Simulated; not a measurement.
# ClH3SSi: interaction energy of a dimer with the counterpoise correction from a Python script

How strongly do two molecules of ClH3SSi bind, and how much of that is basis error? A script is to give the interaction energy of a dimer with the counterpoise correction; the system is ClH3SSi.

Computed with an electronic-structure code through its Python package. Level of theory: Hartree-Fock/def2-SVP.

### Step 1. The system

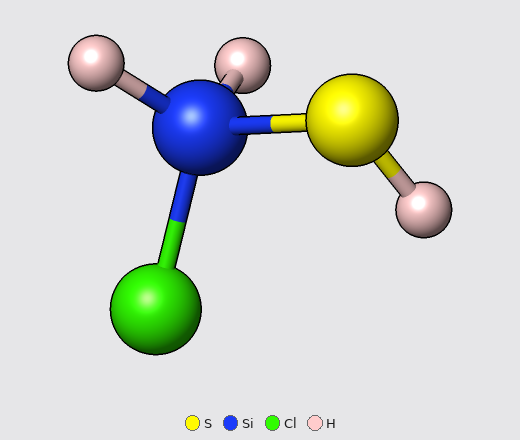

The starting structure, viewed from a chosen angle; sulfur yellow, silicon blue, chlorine green, hydrogen pink.

The script holds or builds the structure itself.

### Step 2. The script

File clh3ssi.py:

```python
"""Interaction energy of two ClH3SSi molecules, with the counterpoise correction."""

from dataclasses import dataclass

import dft as az


@dataclass(frozen=True)
class Settings:
    basis_set: str = "def2-SVP"
    functional: str = "HF"


settings = Settings()

FIRST = [
    ("S", (-1.0977, -1.2436, -0.2746)),
    ("Si", (0.4908, 0.097, 0.2755)),
    ("Cl", (-0.2011, 1.9817, 0.4113)),
    ("H", (-1.635, -0.4812, -1.2166)),
    ("H", (1.5115, 0.0461, -0.759)),
    ("H", (0.9315, -0.4, 1.5634)),
]
SECOND = [
    ("S", (5.3307, 1.1649, -3.1183)),
    ("Si", (3.5479, 0.0074, -2.7949)),
    ("Cl", (4.0173, -1.9216, -2.466)),
    ("H", (5.9395, 0.3046, -3.9224)),
    ("H", (2.7242, 0.0917, -3.9904)),
    ("H", (2.9498, 0.6146, -1.6229)),
]

def energy(atoms, ghosts=()):
    molecule = az.Crystal.molecule()
    for symbol, xyz in atoms:
        molecule = molecule.atom(symbol, xyz)
    calc = (
        molecule.calculation()
        .basis(gaussian=settings.basis_set)
        .functional(settings.functional)
    )
    deck = calc.input()
    if ghosts:
        deck = deck.set(az.key.basis.gaussian.ghost_atoms, [{"symbol": s, "position_ang": list(xyz)} for s, xyz in ghosts])
    return az.Session.from_dict(deck).plan().execute().report["free_energy_ev"]


def main() -> None:
    # monomers in their own basis and in the basis of the dimer
    both = energy(FIRST + SECOND)
    alone = energy(FIRST) + energy(SECOND)
    ghosted = energy(FIRST, SECOND) + energy(SECOND, FIRST)
    print(f"dimer {both:.6f} eV")
    print(f"interaction, uncorrected   {23.060548 * (both - alone):8.3f} kcal/mol")
    print(f"interaction, counterpoise  {23.060548 * (both - ghosted):8.3f} kcal/mol")
    print(f"basis-set superposition    {23.060548 * (alone - ghosted):8.3f} kcal/mol")


if __name__ == "__main__":
    main()
```

### Step 3. Running it

The run is started by

```bash
$ python clh3ssi.py
```

What it wrote:

```text
dimer -62445.635280 eV
interaction, uncorrected      5.683 kcal/mol
interaction, counterpoise     6.071 kcal/mol
basis-set superposition       0.388 kcal/mol
```

Wall time 7.6 s (1 thread of Arm Neoverse V2, shared host); peak memory 0.4 GiB.

### Step 4. Run by run

The 5 runs, in the order started:

| run | system | ghost atoms | energy (eV) | SCF cycles | CPU time (s) |
| --- | --- | --- | --- | --- | --- |
| 1 | Cl2H6S2Si2 | not set | -62445.6353 | 11 | 3.4 |
| 2 | ClH3SSi | not set | -31222.9408 | 11 | 0.4 |
| 3 | ClH3SSi | not set | -31222.9410 | 11 | 0.38 |
| 4 | ClH3SSi | a list of 6 | -31222.9485 | 12 | 1.6 |
| 5 | ClH3SSi | a list of 6 | -31222.9500 | 12 | 1.4 |

Totals carry meaning only in balanced differences at one level of theory.

### Step 5. What came out

| quantity | value |
| --- | --- |
| interaction energy, uncorrected | 5.683 kcal/mol |
| interaction energy, counterpoise | 6.071 kcal/mol |
| runs compared | 5 |

What this shows: The pair is unbound at this geometry and level. Uncorrected it is 5.683 kcal/mol, with the counterpoise correction 6.071 kcal/mol; the difference, 0.39 kcal/mol, is the superposition error. The pose is repulsive. Caveats:
- The dimer is a generated trial pose of unrelaxed monomers, not a minimum, so the figure is no binding energy, and the basis set is small.
- This level lacks the dispersion part of the attraction (electrostatics and induction are there), which can decide the sign where the interaction is weak.
